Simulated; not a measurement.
## Electronic structure of CH$_{5}$BFNSi (SMILES C=NB(F)[SiH3]) in real space

Input file:

```
crystal:
  periodic: [false, false, false]
  atoms:
    - { symbol: C, position_ang: [-1.1672, 1.2284, -1.4647] }
    - { symbol: "N", position_ang: [-0.4367, 0.9955, -0.4959] }
    - { symbol: B, position_ang: [-0.1081, -0.4179, -0.1236] }
    - { symbol: F, position_ang: [-0.5357, -1.5344, -0.8477] }
    - { symbol: Si, position_ang: [1.1171, -0.7409, 1.3705] }
    - { symbol: H, position_ang: [-1.4383, 2.3248, -1.7099] }
    - { symbol: H, position_ang: [-1.6383, 0.4952, -2.082] }
    - { symbol: H, position_ang: [1.348, -2.1635, 1.5578] }
    - { symbol: H, position_ang: [0.5287, -0.1476, 2.6507] }
    - { symbol: H, position_ang: [2.4137, -0.0907, 1.1478] }
basis:
  gaussian: { orbitals: def2-SVP }
hamiltonian:
  xc: b3lyp
relax:
  f_tol: 0.015
  max_steps: 40
output:
  orbitals: {}
```

Command:

```sh
dft run input.yaml --threads 2 --pin off --max-ram 3072MiB --backend cpu --events-out ev --progress --plain --runs-dir out
```

The fields are those of the relaxed geometry.

Computed with RKS B3LYP/def2-SVP.

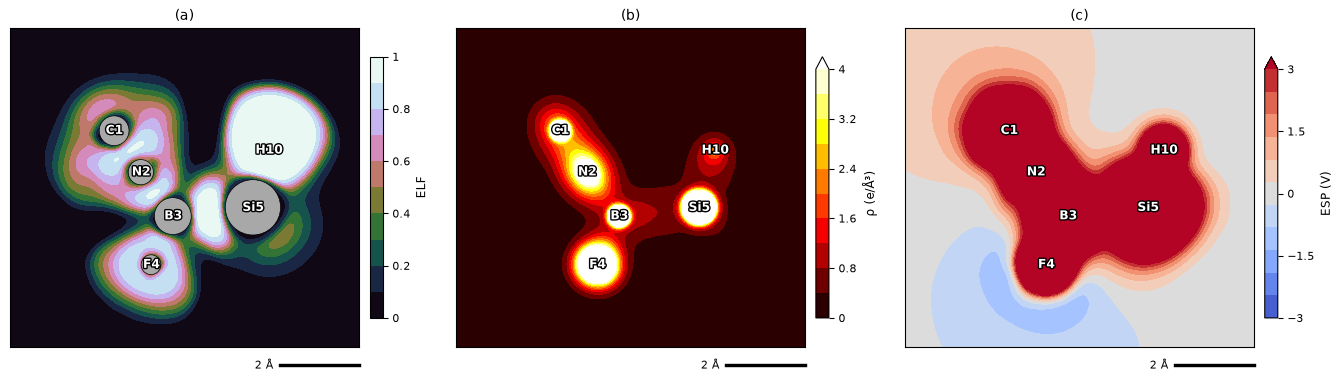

Figure 1. (a) ELF; (b) electron density; (c) molecular electrostatic potential on the plane of atoms F4, B3 and Si5. Grey discs cover the atomic cores in the ELF map.

**Interpret the plot.**

- The section cuts through C, N, B, F, Si and H sites.
- C–N (1.25 Å): ρ at the midpoint is about 2.8 e/Å³; the ELF peaks at about 0.90 between the atoms (a short, multiple covalent bond).
- B–F (1.35 Å): ρ is about 2 e/Å³ halfway; the ELF peaks at about 0.85 between the atoms (a shared but strongly polarised pair).
- B–N (1.37 Å): the density is about 1.9 e/Å³ at the midpoint; the ELF peaks at about 0.90 between the atoms (a polar covalent bond).
- Si–B (2.04 Å): ρ is about 0.78 e/Å³ halfway; the ELF peaks at about 1 between the atoms; a covalent bond.
- Si–H (1.50 Å): the density is about 0.75 e/Å³ at the midpoint; the ELF climbs to about 1 towards the hydrogen, as it does in any bond to H.
- The ELF also peaks beside F4, away from the bonds: lone-pair regions.
- In this plane, outside the dense part of the molecule, the potential is most negative (−1.1 V) near F4.

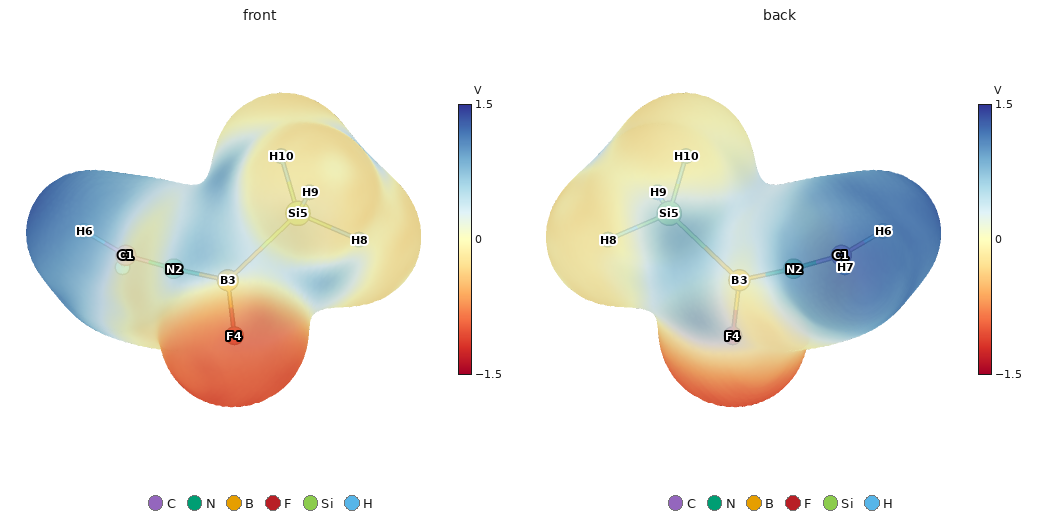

Figure 2. The electrostatic potential painted on the density surface at 0.002 e/bohr³, seen from the front and from behind; red is negative and blue positive.

**Which sites attract a positive test charge, and which a negative one?**

A positive charge is drawn to the negative regions and a negative charge to the positive ones. The most negative region (about −1.0 V, or −23 kcal/mol for a unit charge) lies over F4, the most positive (about +1.3 V, or +30 kcal/mol for a unit charge) over H6 and H7.

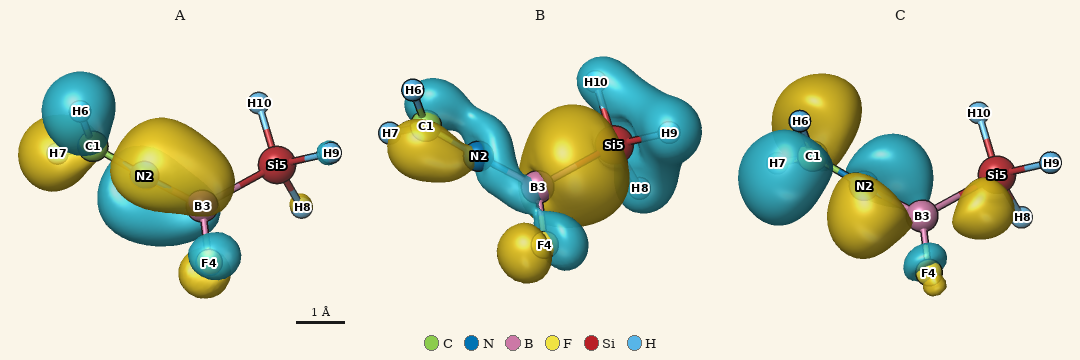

Figure 3. Three frontier orbitals at ±0.1 Å⁻³ᐟ² (yellow and cyan are the two phases), in no order.

**Which picture is the HOMO−1, the HOMO and the LUMO?**

B is the HOMO−1 (−7.96 eV). Its weight (Hirshfeld) is mainly on Si5 (about 35 %), B3 (about 25 %), F4 (about 10 %), C1 (about 5 %) and N2 (about 5 %). A is the HOMO (−7.60 eV). Its weight (Hirshfeld) is mainly on N2 (about 50 %), B3 (about 15 %), C1 (about 10 %), H6 (about 5 %), H7 (about 5 %) and F4 (about 5 %). C is the LUMO (−1.61 eV). Its weight (Hirshfeld) is mainly on C1 (about 45 %), N2 (about 30 %) and B3 (about 10 %); π-antibonding (π*) across C1–N2.

**What is the HOMO–LUMO gap?**

5.99 eV between the orbital energies.

The B3LYP/def2-SVP relaxation behind this (10 atoms in its input) took 64 s on 2 threads of Intel Xeon Platinum 8488C (Sapphire Rapids), with a peak memory of 0.22 GiB. The host was shared with other jobs. The program was a development build.
